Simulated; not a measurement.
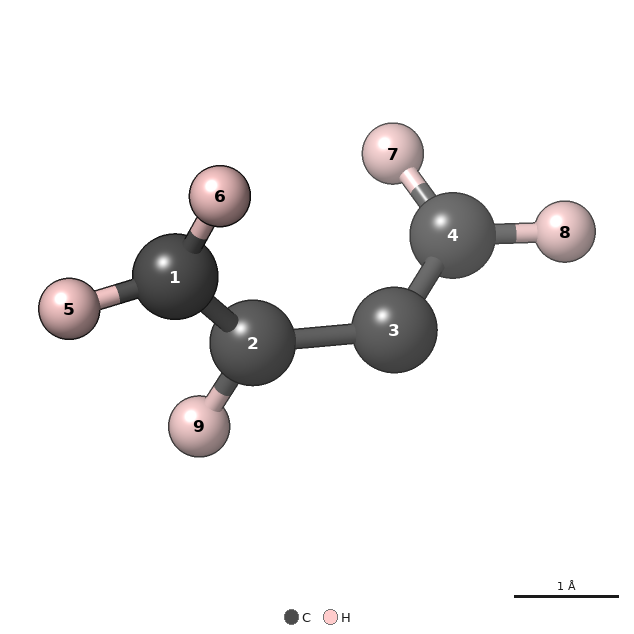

Orthographic view. Atoms fade into the background with distance from the viewer. State: charge −1, singlet. Computed geometry: PBE0-D4/def2-TZVPD optimisation. No frequency run is at hand to confirm it as a minimum.

Give the geometry as a Z-matrix, atoms in numerical order, with these reference atoms: 2 to 1; 3 to 2, 1; 4 to 3, 2, 1; 5 to 1, 2, 3; 6 to 1, 5, 2; 7 to 4, 3, 2; 8 to 4, 7, 3; 9 to 2, 1, 5.

```
C  
C    1   1.365
C    2   1.407   1   130.7
C    3   1.332   2   127.5   1   -83.4
H    1   1.086   2   121.1   3  -171.7
H    1   1.086   5   117.3   2  -174.6
H    4   1.106   3   123.3   2    -0.9
H    4   1.094   7   114.1   3  -179.5
H    2   1.097   1   115.4   5     2.2
```

Time and hardware: the PBE0-D4/def2-TZVPD run behind this (9 atoms in its input) needed 17 s (wall time) on 2 threads of AMD EPYC 9B45. The host was shared with other jobs. The program was a development build.
